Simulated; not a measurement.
# NbAl2C2: what a guessed cell relaxes into, part 2 of 3

Where does this trial cell of NbAl2C2 go when cell and atoms are let free?

DFT PBE, scalar-relativistic, plane waves, PAW. Earlier steps stand in the parts before.

### 3 A loose first relaxation

Contents of input.yaml:

```yaml
crystal:
  lattice:
    - [3.65902475, 0.0, 0.0]
    - [0.0, 3.91298016, 0.0]
    - [0.0, 0.0, 5.94963223]
  atoms:
    - { symbol: Al, position: [0.5, 0.0, 0.0] }
    - { symbol: Al, position: [0.0, 0.0, 0.0] }
    - { symbol: Nb, position: [0.0, 0.5, 0.0] }
    - { symbol: C, position: [0.32051927, 0.5, 0.5] }
    - { symbol: C, position: [0.67948073, 0.5, 0.5] }
basis:
  ecutwfc: 420
kpoints:
  mp_grid: { grid: [6, 4, 4] }
hamiltonian:
  xc: pbe
scf:
  occupations: { method: gaussian, width: 0.1 }
  lower_state_search: "off"
output:
  forces: true
  stress: true
  eigenvalues: true
relax:
  adjacent_minimum: "off"
  f_tol: 0.04
  max_steps: 70
  cell: { stress_tol: 0.4 }
```

The run is started by

```console
$ dft run input.yaml --threads 1 --pin off --max-ram 2560MiB --backend cpu --events-out ev --progress --plain --runs-dir out
```

What it wrote:

```text
Warning: RAYON_NUM_THREADS=1 ignored (pool sized by the plan → 1); use --threads N
Engine: dft, x86_64-unknown-linux-gnu
Pseudopotentials: kind: paw
Pseudopotential: Al, paw, valence charge 3, recommended cutoff 420 eV (normal), Al.paw
Pseudopotential: Nb, paw, valence charge 13, recommended cutoff 420 eV (normal), Nb.paw
Pseudopotential: C, paw, valence charge 4, recommended cutoff 420 eV (normal), C.paw
Functional definition: PBE
  parameter kappa = 0.804
  parameter beta = 0.06672455060314922
  exchange = pbe_x(kappa = kappa, mu = beta*pi^2/3)
  correlation = pbe_c(beta = beta)
Crystal: 5 atoms, lattice volume = 85.185 Å³
Basis set: ecut = 420 eV, 1659 PW (Γ), exchange–correlation on 50×54×80 points (8 copies of the dense FFT grid, shifted against one another)
Bands: 19, of which v1, the nominal top of the filled ones, is band 14 counted from 1 (13 counted from 0)
Symmetry: 8 space group operations
Space group: Pmmm (ITA 47), of the structure as read, at distance tolerance 4.4e-5 Å
k-points: 36 of 96
Non-local potential: Al, projectors of the file, l = 0: 2, l = 1: 2, l = 2: 1
Non-local potential: Nb, projectors of the file, l = 0: 3, l = 1: 2, l = 2: 2, l = 3: 1
Non-local potential: C, projectors of the file, l = 0: 2, l = 1: 2, l = 2: 1
PAW form: soft (Blöchl's): semilocal exchange-correlation on the pseudo side does not see the compensation charge
PAW one-centre angular grid: Al, 110 points (default); XC on 64 Gauss nodes
PAW one-centre angular grid: Nb, 590 points (default); XC on 64 Gauss nodes
PAW one-centre angular grid: C, 110 points (default); XC on 64 Gauss nodes
Initial density: superposition of atomic densities (neutral atoms: chi_scale 0, normalization atom), corrected by the library's trained network
Initial wavefunctions: pseudopotential atomic-orbital guess
Functional: x = pbe(κ = 0.804, μ = 0.2195149727645171), c = pbe(β = 0.06672455060314922)
SCF iter   1: F=—  HF=-6108.183219 eV  |F-HF|=—  |Δ(HF+E_count)|=         —  Δρ=1.95e-2  dr2=5.23e-1  ethr=1.77e-3  ⟨swp⟩=6.6  Hψ=3982  notcnv=0
preconditioner: auto → LDOS  [metal: Δε(μ)=0.045 eV  Ē_g=6.361 eV  σ=0.100 eV  W_gap=0.25  n_scr=16 (ndim 8)  ℏωp=17.5 eV  f_vac=0.022  D(μ)=1.67/eV (n_scr^D=6)  β→1.0]
SCF iter   2: F=—  HF=-6108.127947 eV  |F-HF|=—  |Δ(HF+E_count)|=   5.53e-2  Δρ=9.19e-3  dr2=1.22e-1  ethr=1.77e-3  ⟨swp⟩=2.7  Hψ=1380  notcnv=0  defer=35
SCF iter   3: F=—  HF=-6108.112403 eV  |F-HF|=—  |Δ(HF+E_count)|=   1.55e-2  Δρ=1.99e-3  dr2=6.20e-3  ethr=4.52e-4  ⟨swp⟩=2.2  Hψ=1003  notcnv=0  defer=35
SCF iter   4: F=—  HF=-6108.111385 eV  |F-HF|=—  |Δ(HF+E_count)|=   1.02e-3  Δρ=4.93e-4  dr2=2.54e-4  ethr=2.30e-5  ⟨swp⟩=2.2  Hψ=1056  notcnv=0  defer=34
SCF iter   5: F=—  HF=-6108.111360 eV  |F-HF|=—  |Δ(HF+E_count)|=   2.54e-5  Δρ=8.96e-5  dr2=2.71e-6  ethr=9.40e-7  ⟨swp⟩=2.2  Hψ=960  notcnv=0  defer=34
SCF iter   6: F=—  HF=-6108.111590 eV  |F-HF|=—  |Δ(HF+E_count)|=   2.31e-4  Δρ=1.43e-5  dr2=1.58e-7  ethr=1.00e-8  ⟨swp⟩=2.0  Hψ=1121  notcnv=0  defer=34
SCF iter   7: F=-6108.111590 eV  HF=-6108.111590 eV  |F-HF|=2.20e-9  |Δ(HF+E_count)|=   4.79e-8  Δρ=2.55e-6  dr2=3.25e-9  ethr=3.70e-10  ⟨swp⟩=9.7  Hψ=3389  notcnv=0
SCF 1 converged in 7 iterations: F = -6108.111590 eV  dr2 = 3.25e-9
relax step   1: F+E_penalty+E_count = -6108.11159049 eV  Δ(F+E_penalty+E_count) = +0.000e0 eV  max|allowed force component| = 1.230e0 eV/Å  Δτ_max = 0.0000 Å  P = +51.887 GPa  Ω = 85.185 Å³  (7 SCF iters, dr2 threshold 1.00e-7 eV, accepted)
Crystal: 5 atoms, lattice volume = 92.125 Å³
Basis set: ecut = 420 eV, 1811 PW (Γ), exchange–correlation on 50×54×80 points (8 copies of the dense FFT grid, shifted against one another)
Initial density: handed on by an earlier stage of this run
Initial wavefunctions: those handed on with the density
SCF iter   1: F=—  HF=-6112.031216 eV  |F-HF|=—  |Δ(HF+E_count)|=         —  Δρ=2.57e-2  dr2=2.00e0  ethr=3.10e-3  ⟨swp⟩=6.9  Hψ=3692  notcnv=0
preconditioner: auto → LDOS  [metal: Δε(μ)=0.109 eV  Ē_g=6.243 eV  σ=0.100 eV  W_gap=0.49  n_scr=16 (ndim 8)  ℏωp=16.9 eV  f_vac=0.034  D(μ)=2.62/eV (n_scr^D=20)  β→1.0]
SCF iter   2: F=—  HF=-6111.789678 eV  |F-HF|=—  |Δ(HF+E_count)|=   2.42e-1  Δρ=7.59e-3  dr2=3.17e-2  ethr=3.10e-3  ⟨swp⟩=2.0  Hψ=1122  notcnv=0  defer=29
SCF iter   3: F=—  HF=-6111.792996 eV  |F-HF|=—  |Δ(HF+E_count)|=   3.32e-3  Δρ=2.03e-3  dr2=4.47e-3  ethr=1.18e-4  ⟨swp⟩=2.0  Hψ=1151  notcnv=0  defer=33
SCF iter   4: F=—  HF=-6111.792083 eV  |F-HF|=—  |Δ(HF+E_count)|=   9.12e-4  Δρ=5.95e-4  dr2=2.09e-4  ethr=1.65e-5  ⟨swp⟩=2.8  Hψ=1180  notcnv=0  defer=33
SCF iter   5: F=—  HF=-6111.792317 eV  |F-HF|=—  |Δ(HF+E_count)|=   2.33e-4  Δρ=1.69e-4  dr2=3.14e-5  ethr=7.75e-7  ⟨swp⟩=2.6  Hψ=1161  notcnv=0  defer=32
SCF iter   6: F=—  HF=-6111.792317 eV  |F-HF|=—  |Δ(HF+E_count)|=   2.13e-7  Δρ=6.40e-5  dr2=1.95e-6  ethr=1.16e-7  ⟨swp⟩=2.4  Hψ=1043  notcnv=0  defer=32
SCF iter   7: F=-6111.792316 eV  HF=-6111.792316 eV  |F-HF|=7.96e-8  |Δ(HF+E_count)|=   1.72e-7  Δρ=1.43e-5  dr2=1.67e-7  ethr=1.85e-9  ⟨swp⟩=10.0  Hψ=3499  notcnv=0
SCF 2 converged in 7 iterations: F = -6111.792316 eV  dr2 = 1.67e-7
relax step   2: F+E_penalty+E_count = -6111.79231626 eV  Δ(F+E_penalty+E_count) = -3.681e0 eV  max|allowed force component| = 1.542e0 eV/Å  Δτ_max = 0.0278 Å  P = +33.064 GPa  Ω = 92.125 Å³  energy of the carried Pulay correction = -5.923e-3 eV  (7 SCF iters, dr2 threshold 5.00e-7 eV, accepted)
Crystal: 5 atoms, lattice volume = 97.917 Å³
Basis set: ecut = 420 eV, 1921 PW (Γ), exchange–correlation on 50×54×80 points (8 copies of the dense FFT grid, shifted against one another)
SCF iter   1: F=—  HF=-6114.817396 eV  |F-HF|=—  |Δ(HF+E_count)|=         —  Δρ=2.97e-2  dr2=2.38e0  ethr=3.10e-3  ⟨swp⟩=7.2  Hψ=3752  notcnv=0
preconditioner: auto → LDOS  [metal: Δε(μ)=0.006 eV  Ē_g=6.064 eV  σ=0.100 eV  W_gap=0.03  n_scr=20 (ndim 8)  ℏωp=16.4 eV  f_vac=0.036  D(μ)=5.48/eV (n_scr^D=52)  β→1.0]
SCF iter   2: F=—  HF=-6114.561296 eV  |F-HF|=—  |Δ(HF+E_count)|=   2.56e-1  Δρ=5.76e-3  dr2=2.65e-2  ethr=3.10e-3  ⟨swp⟩=2.0  Hψ=1088  notcnv=0  defer=20
SCF iter   3: F=—  HF=-6114.563793 eV  |F-HF|=—  |Δ(HF+E_count)|=   2.50e-3  Δρ=1.18e-3  dr2=1.87e-3  ethr=9.83e-5  ⟨swp⟩=2.0  Hψ=921  notcnv=0  defer=30
SCF iter   4: F=—  HF=-6114.563820 eV  |F-HF|=—  |Δ(HF+E_count)|=   2.66e-5  Δρ=6.46e-4  dr2=3.87e-4  ethr=6.94e-6  ⟨swp⟩=2.0  Hψ=989  notcnv=0  defer=30
SCF iter   5: F=—  HF=-6114.564072 eV  |F-HF|=—  |Δ(HF+E_count)|=   2.52e-4  Δρ=1.22e-4  dr2=2.11e-5  ethr=1.43e-6  ⟨swp⟩=2.0  Hψ=906  notcnv=0  defer=30
SCF iter   6: F=—  HF=-6114.564076 eV  |F-HF|=—  |Δ(HF+E_count)|=   3.94e-6  Δρ=2.33e-5  dr2=6.22e-7  ethr=7.80e-8  ⟨swp⟩=2.0  Hψ=926  notcnv=0  defer=30
SCF iter   7: F=-6114.564076 eV  HF=-6114.564076 eV  |F-HF|=2.83e-8  |Δ(HF+E_count)|=   1.75e-7  Δρ=7.73e-6  dr2=5.72e-8  ethr=1.85e-9  ⟨swp⟩=9.3  Hψ=3385  notcnv=0
SCF 3 converged in 7 iterations: F = -6114.564076 eV  dr2 = 5.72e-8
relax step   3: F+E_penalty+E_count = -6114.56407640 eV  Δ(F+E_penalty+E_count) = -2.772e0 eV  max|allowed force component| = 6.176e-1 eV/Å  Δτ_max = 0.0381 Å  P = +21.007 GPa  Ω = 97.917 Å³  energy of the carried Pulay correction = -1.052e-2 eV  (7 SCF iters, dr2 threshold 5.00e-7 eV, accepted)
[... from here on, the SCF cycles and remarks between the steps are left out ...]
relax step   4: F+E_penalty+E_count = -6116.82796111 eV  Δ(F+E_penalty+E_count) = -2.264e0 eV  max|allowed force component| = 4.441e-1 eV/Å  Δτ_max = 0.0328 Å  P = +11.639 GPa  Ω = 101.652 Å³  energy of the carried Pulay correction = -1.334e-2 eV  (7 SCF iters, dr2 threshold 5.00e-7 eV, accepted)
relax step   5: F+E_penalty+E_count = -6118.24842928 eV  Δ(F+E_penalty+E_count) = -1.420e0 eV  max|allowed force component| = 5.661e-1 eV/Å  Δτ_max = 0.0093 Å  P = +5.021 GPa  Ω = 101.950 Å³  energy of the carried Pulay correction = -1.356e-2 eV  (6 SCF iters, dr2 threshold 5.00e-7 eV, accepted)
relax step   6: F+E_penalty+E_count = -6119.25439661 eV  Δ(F+E_penalty+E_count) = -1.006e0 eV  max|allowed force component| = 5.438e-1 eV/Å  Δτ_max = 0.0170 Å  P = +2.317 GPa  Ω = 99.976 Å³  energy of the carried Pulay correction = -1.209e-2 eV  (7 SCF iters, dr2 threshold 5.00e-7 eV, accepted)
relax step   7: F+E_penalty+E_count = -6120.10509332 eV  Δ(F+E_penalty+E_count) = -8.507e-1 eV  max|allowed force component| = 3.343e-1 eV/Å  Δτ_max = 0.0012 Å  P = -0.433 GPa  Ω = 96.540 Å³  energy of the carried Pulay correction = -9.457e-3 eV  (7 SCF iters, dr2 threshold 5.00e-7 eV, accepted)
relax step   8: F+E_penalty+E_count = -6120.92579014 eV  Δ(F+E_penalty+E_count) = -8.207e-1 eV  max|allowed force component| = 1.331e-1 eV/Å  Δτ_max = 0.0002 Å  P = -1.514 GPa  Ω = 91.842 Å³  energy of the carried Pulay correction = -5.691e-3 eV  (6 SCF iters, dr2 threshold 5.00e-7 eV, accepted)
relax step   9: F+E_penalty+E_count = -6121.75442677 eV  Δ(F+E_penalty+E_count) = -8.286e-1 eV  max|allowed force component| = 4.291e-1 eV/Å  Δτ_max = 0.0026 Å  P = -1.749 GPa  Ω = 86.989 Å³  energy of the carried Pulay correction = -1.585e-3 eV  (6 SCF iters, dr2 threshold 5.00e-7 eV, accepted)
relax step  10: F+E_penalty+E_count = -6122.58523770 eV  Δ(F+E_penalty+E_count) = -8.308e-1 eV  max|allowed force component| = 5.775e-1 eV/Å  Δτ_max = 0.0017 Å  P = -1.024 GPa  Ω = 81.793 Å³  energy of the carried Pulay correction = +3.074e-3 eV  (6 SCF iters, dr2 threshold 5.00e-7 eV, accepted)
relax step  11: F+E_penalty+E_count = -6123.45160127 eV  Δ(F+E_penalty+E_count) = -8.664e-1 eV  max|allowed force component| = 3.412e-1 eV/Å  Δτ_max = 0.0025 Å  P = +0.805 GPa  Ω = 76.470 Å³  energy of the carried Pulay correction = +8.159e-3 eV  (7 SCF iters, dr2 threshold 5.00e-7 eV, accepted)
relax step  12: F+E_penalty+E_count = -6124.19655230 eV  Δ(F+E_penalty+E_count) = -7.450e-1 eV  max|allowed force component| = 2.956e-1 eV/Å  Δτ_max = 0.0002 Å  P = +5.159 GPa  Ω = 71.162 Å³  energy of the carried Pulay correction = +1.358e-2 eV  (7 SCF iters, dr2 threshold 5.00e-7 eV, accepted)
relax step  13: F+E_penalty+E_count = -6124.58215920 eV  Δ(F+E_penalty+E_count) = -3.856e-1 eV  max|allowed force component| = 1.101e0 eV/Å  Δτ_max = 0.0121 Å  P = +9.988 GPa  Ω = 67.008 Å³  energy of the carried Pulay correction = +1.808e-2 eV  (7 SCF iters, dr2 threshold 5.00e-7 eV, accepted)
relax step  14: F+E_penalty+E_count = -6124.72241577 eV  Δ(F+E_penalty+E_count) = -1.403e-1 eV  max|allowed force component| = 3.674e-1 eV/Å  Δτ_max = 0.0235 Å  P = +6.275 GPa  Ω = 67.814 Å³  energy of the carried Pulay correction = +1.719e-2 eV  (6 SCF iters, dr2 threshold 5.00e-7 eV, accepted)
relax step  15: F+E_penalty+E_count = -6124.75953154 eV  Δ(F+E_penalty+E_count) = -3.712e-2 eV  max|allowed force component| = 6.567e-1 eV/Å  Δτ_max = 0.0024 Å  P = +0.812 GPa  Ω = 70.436 Å³  energy of the carried Pulay correction = +1.435e-2 eV  (6 SCF iters, dr2 threshold 5.00e-7 eV, accepted)
relax step  16: F+E_penalty+E_count = -6124.77211467 eV  Δ(F+E_penalty+E_count) = -1.258e-2 eV  max|allowed force component| = 3.098e-1 eV/Å  Δτ_max = 0.0053 Å  P = -0.940 GPa  Ω = 70.757 Å³  energy of the carried Pulay correction = +1.400e-2 eV  (6 SCF iters, dr2 threshold 5.00e-7 eV, accepted)
relax step  17: F+E_penalty+E_count = -6124.77605121 eV  Δ(F+E_penalty+E_count) = -3.937e-3 eV  max|allowed force component| = 1.282e-1 eV/Å  Δτ_max = 0.0010 Å  P = +0.214 GPa  Ω = 70.712 Å³  energy of the carried Pulay correction = +1.405e-2 eV  (5 SCF iters, dr2 threshold 5.00e-7 eV, accepted)
relax step  18: F+E_penalty+E_count = -6124.77673554 eV  Δ(F+E_penalty+E_count) = -6.843e-4 eV  max|allowed force component| = 8.557e-3 eV/Å  Δτ_max = 0.0004 Å  P = -0.016 GPa  Ω = 70.679 Å³  energy of the carried Pulay correction = +1.409e-2 eV  (4 SCF iters, dr2 threshold 5.00e-7 eV, accepted)
relax step  19: F+E_penalty+E_count = -6125.43277454 eV  Δ(F+E_penalty+E_count) = -6.560e-1 eV  max|allowed force component| = 6.168e-1 eV/Å  Δτ_max = 0.0000 Å  P = +6.279 GPa  Ω = 70.679 Å³  stress off target by 9.42e0 GPa  SCF on the basis re-selected at this cell (its energy is not comparable with the rows above)  (7 SCF iters)
relax step  20: F+E_penalty+E_count = -6125.55907627 eV  Δ(F+E_penalty+E_count) = -1.263e-1 eV  max|allowed force component| = 1.208e-1 eV/Å  Δτ_max = 0.0110 Å  P = +1.478 GPa  Ω = 73.569 Å³  energy of the carried Pulay correction = -2.841e-3 eV  (6 SCF iters, dr2 threshold 5.00e-7 eV, accepted)
relax step  21: F+E_penalty+E_count = -6125.57577505 eV  Δ(F+E_penalty+E_count) = -1.670e-2 eV  max|allowed force component| = 1.355e-2 eV/Å  Δτ_max = 0.0033 Å  P = +0.402 GPa  Ω = 74.624 Å³  energy of the carried Pulay correction = -3.845e-3 eV  (5 SCF iters, dr2 threshold 5.00e-7 eV, accepted)
relax step  22: F+E_penalty+E_count = -6125.57593148 eV  Δ(F+E_penalty+E_count) = -1.564e-4 eV  max|allowed force component| = 1.173e-2 eV/Å  Δτ_max = 0.0000 Å  P = -0.249 GPa  Ω = 75.170 Å³  energy of the carried Pulay correction = -4.409e-3 eV  (5 SCF iters, dr2 threshold 5.00e-7 eV, accepted)
relax step  23: F+E_penalty+E_count = -6125.57625336 eV  Δ(F+E_penalty+E_count) = -3.219e-4 eV  max|allowed force component| = 2.888e-3 eV/Å  Δτ_max = 0.0000 Å  P = +0.028 GPa  Ω = 75.033 Å³  energy of the carried Pulay correction = -4.270e-3 eV  (4 SCF iters, dr2 threshold 5.00e-7 eV, accepted)
Basis set: ecut = 420 eV, 1471 PW (Γ), exchange–correlation on 72×80×40 points (8 copies of the dense FFT grid, shifted against one another)
iter 1 solved again at ethr=4.88e-8 eV; its pass at ethr=3.10e-3 eV (dr2=1.32e-5 eV) is discarded
SCF iter   1: F=—  HF=-6125.582576 eV  |F-HF|=—  |Δ(HF+E_count)|=         —  Δρ=2.37e-4  dr2=7.22e-6  ethr=4.88e-8  ⟨swp⟩=3.5  Hψ=5556  notcnv=0
preconditioner: auto → Kerker (q_TF=auto, 2.301 Å⁻¹)  [metal: Δε(μ)=0.020 eV  Ē_g=7.040 eV  σ=0.100 eV  W_gap=0.11  n_scr=10 (ndim 8)  ℏωp=18.7 eV  f_vac=0.000  D(μ)=1.52/eV (n_scr^D=8)]
SCF iter   2: F=—  HF=-6125.582731 eV  |F-HF|=—  |Δ(HF+E_count)|=   1.55e-4  Δρ=1.24e-4  dr2=1.69e-6  ethr=2.67e-8  ⟨swp⟩=2.1  Hψ=968  notcnv=0
SCF iter   3: F=—  HF=-6125.582740 eV  |F-HF|=—  |Δ(HF+E_count)|=   8.87e-6  Δρ=2.52e-5  dr2=1.88e-7  ethr=6.28e-9  ⟨swp⟩=2.0  Hψ=1018  notcnv=0
SCF iter   4: F=—  HF=-6125.582741 eV  |F-HF|=—  |Δ(HF+E_count)|=   2.58e-7  Δρ=3.10e-6  dr2=1.35e-8  ethr=6.97e-10  ⟨swp⟩=2.0  Hψ=1016  notcnv=0
SCF iter   5: F=-6125.582741 eV  HF=-6125.582741 eV  |F-HF|=6.34e-10  |Δ(HF+E_count)|=  1.66e-10  Δρ=1.00e-6  dr2=1.61e-9  ethr=1.19e-11  ⟨swp⟩=5.3  Hψ=2508  notcnv=0
SCF 24 converged in 5 iterations: F = -6125.582741 eV  dr2 = 1.61e-9
relax step  24: F+E_penalty+E_count = -6125.58274057 eV  Δ(F+E_penalty+E_count) = -6.487e-3 eV  max|allowed force component| = 1.362e-3 eV/Å  Δτ_max = 0.0000 Å  P = +0.138 GPa  Ω = 75.033 Å³  stress off target by 1.89e-1 GPa  SCF on the basis re-selected at this cell (its energy is not comparable with the rows above)  (5 SCF iters)
basis re-selected at this cell: Δ(F+E_penalty+E_count) = -6.487e-3 eV, ΔP = +0.110 GPa vs the last step (what re-selecting the basis moved, of the pressure what is left beyond the Pulay correction that the steps carried, after the strain that the cell walked since its last selection, with what the two solves' SCF thresholds leave and, on support functions, any second-order correction that the steps lacked; it is no measure of the basis error at this ecutwfc). The dense FFT grid was sized anew with the basis: this SCF ran on 36×40×20 points, the steps before it on 36×36×20, so part of this shift can come from that change (see relax.cell in the input reference). This SCF's stress stands 1.89e-1 GPa from its target on what of the cell is left free (relax.cell.stress_tol is 4.00e-1 GPa) and its largest allowed force component is 1.36e-3 eV/Å (relax.f_tol is 4.00e-2 eV/Å): within both
SCF converged after 5 iterations
Free energy (F): -6125.582741 eV
Harris-Foulkes:  -6125.582741 eV  (|F-HF|=6.34e-10)
Internal energy: -6125.575164 eV  (E = F + TS)
E sigma→0 (E₀):  -6125.578952 eV
Entropy (-TS):   -0.007577 eV (-1.515 meV/atom)
Fermi energy:    8.926632 eV
--- Per-component energies (eV) ---
  E_band       = -144.377389
  E_kinetic    = 607.850683
  E_local      = -1703.596829  (includes V_loc(G=0)·N_el)
  E_nonlocal   = 196.939568
  E_hartree    = 632.738693
  E_xc         = -346.940122
  E_vxc        = -384.231796  (∫ρ·V_xc dr)
  E_paw        = -4205.610916  (= ΣΔE_a)
  E_vpaw       = -126.816785  (= ΣTr[D̂ρ^β])
  E_aug_tail   = 0.000021  (compensation charges beyond the density's cutoff)
  E_ewald      = -1306.956262
  E_smearing   = -0.007577  (= −TS)
  E_closure    = 0.000000  (closes the sum)
  Σ components = -6125.582741   (vs F -6125.582741, Δ=0.00e0)
--- Forces (eV/Å), atoms counted from 1 ---
  atom   1  Al     0.00000000     0.00000000     0.00000000
  atom   2  Al    -0.00000000     0.00000000     0.00000000
  atom   3  Nb    -0.00000000     0.00000000     0.00000000
  atom   4  C      0.00136203     0.00000000     0.00000000
  atom   5  C     -0.00136203    -0.00000000    -0.00000000
  max |Σ_I F_I| component: 0.00e0 eV/Å
--- Stress (GPa, compression-positive) ---
        0.150140       0.000000       0.000000
        0.000000       0.189207      -0.000000
        0.000000      -0.000000       0.075413
  P = ⅓ Tr σ = 0.1383 GPa (1.383 kbar)
--- Band table (eV; the first three rows and the last of 36) ---
  k-point 0: bands = ["-45.9597", "-22.1849", "-22.0267", "-21.4238", "-5.5680", "0.5871", "2.6313", "3.5887", "3.9669", "6.2713", "6.7303", "7.2210", "8.0377", "8.4375", "9.5315", "9.9128", "11.3061", "11.6566", "13.9420"]
  k-point 1: bands = ["-45.8956", "-22.1229", "-21.9865", "-21.9437", "-4.9893", "1.6089", "2.1018", "4.4719", "4.5271", "5.6854", "7.3410", "7.4378", "8.0651", "9.1835", "10.2661", "10.3305", "10.5263", "10.9698", "12.1596"]
  k-point 2: bands = ["-45.8305", "-22.5122", "-22.0600", "-21.8590", "-4.2561", "1.5090", "2.6494", "4.8170", "5.1134", "5.2133", "7.0984", "8.7138", "8.7280", "9.5338", "10.0045", "10.1352", "10.7164", "11.4023", "12.2719"]
  k-point 35: bands = ["-45.8304", "-22.5113", "-22.0619", "-21.8630", "-4.4087", "3.5620", "3.6048", "4.0312", "5.2120", "5.3973", "5.8444", "6.1092", "7.2274", "7.9780", "9.3211", "9.8619", "10.6975", "13.4465", "13.7782"]
--- Relaxed structure (22 steps of the walk, 22 accepted, 2 SCFs on fresh bases) ---
  F+E_penalty+E_count = -6125.58274057 eV   max|allowed force component| = 1.362e-3 eV/Å   (the final SCF, on the basis selected at the relaxed cell)
  cell:  # Å, volume = 75.0328 Å³
    - [4.9387928200315585, 5.475958992235676e-32, 3.619819245571058e-17]
    - [6.155742258122452e-32, 5.409669864417783, -2.0317486768412902e-32]
    - [5.88588345848818e-17, -3.089245770925349e-32, 2.8084025649516335]
  atoms:
    - { symbol: Al, position: [0.5, -3.3038978838931515e-36, 0.0] }
    - { symbol: Al, position: [2.0408286287196548e-19, 1.0683617038207712e-34, 1.6185285660818357e-36] }
    - { symbol: Nb, position: [2.040828628719727e-19, 0.5, 1.6185285660815337e-36] }
    - { symbol: C, position: [0.36693347155278105, 0.5, 0.5] }
    - { symbol: C, position: [0.633066528447219, 0.5, 0.5] }
```

It took 30 s on 1 thread of AMD EPYC 9R45 (Zen 5), shared host; peak memory 0.44 GiB.

Relaxation path:

```csv
step,E - E(step 1) (eV/cell),largest force component (eV/Å),pressure (GPa),volume (Å³)
1,0.0000,1.2304,51.89,85.18
2,-3.6807,1.5416,33.06,92.13
3,-6.4525,0.6176,21.01,97.92
4,-8.7164,0.4441,11.64,101.65
5,-10.1368,0.5661,5.02,101.95
6,-11.1428,0.5438,2.32,99.98
7,-11.9935,0.3343,-0.43,96.54
8,-12.8142,0.1331,-1.51,91.84
9,-13.6428,0.4291,-1.75,86.99
10,-14.4736,0.5775,-1.02,81.79
11,-15.3400,0.3412,0.80,76.47
12,-16.0850,0.2956,5.16,71.16
13,-16.4706,1.1012,9.99,67.01
14,-16.6108,0.3674,6.28,67.81
15,-16.6479,0.6567,0.81,70.44
16,-16.6605,0.3098,-0.94,70.76
17,-16.6645,0.1282,0.21,70.71
18,-16.6651,0.0086,-0.02,70.68
19,-17.3212,0.6168,6.28,70.68
20,-17.4475,0.1208,1.48,73.57
21,-17.4642,0.0136,0.40,74.62
22,-17.4643,0.0117,-0.25,75.17
23,-17.4647,0.0029,0.03,75.03
24,-17.4712,0.0014,0.14,75.03
```

Step 1 is the start. Steps 19, 24 each repeat the geometry before them on a plane-wave basis chosen anew, so the energy can jump there without any move.

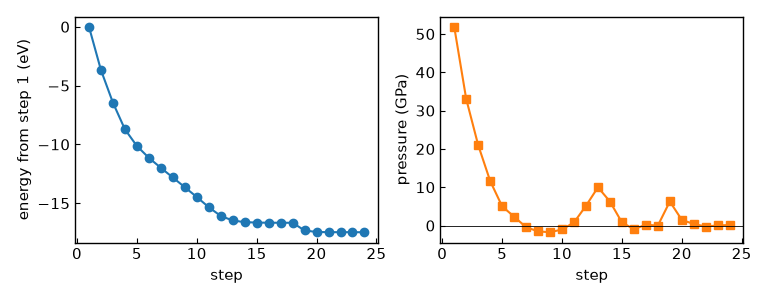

Energy and pressure along the relaxation.

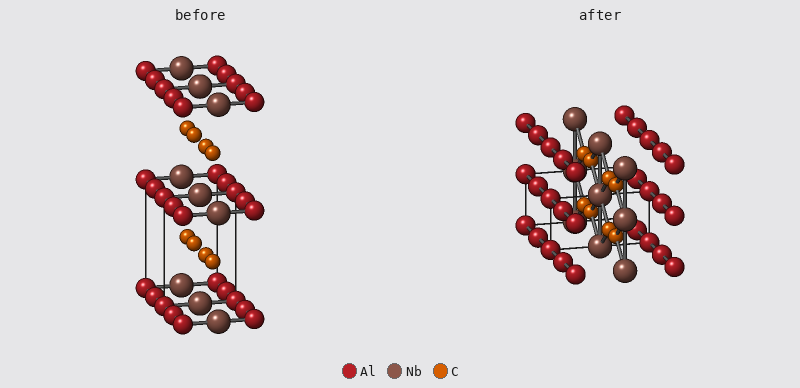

The structure before (left) and after (right) the relaxation, drawn at the same scale.

|  | before | after | change |
| --- | --- | --- | --- |
| a (Å) | 3.659 | 4.939 | +35.0 % |
| b (Å) | 3.913 | 5.410 | +38.2 % |
| c (Å) | 5.950 | 2.808 | -52.8 % |
| volume (Å³/atom) | 17.04 | 15.01 | -11.9 % |
| shortest distance (Å) | 1.313 | 1.314 | +0.1 % |
| space group (0.01 Å) | Pmmm | Pmmm | same |

Forces and stress were held to the start's 8 operations: a distortion of lower symmetry was not tested.

(Part 2 of 3 ends here.)
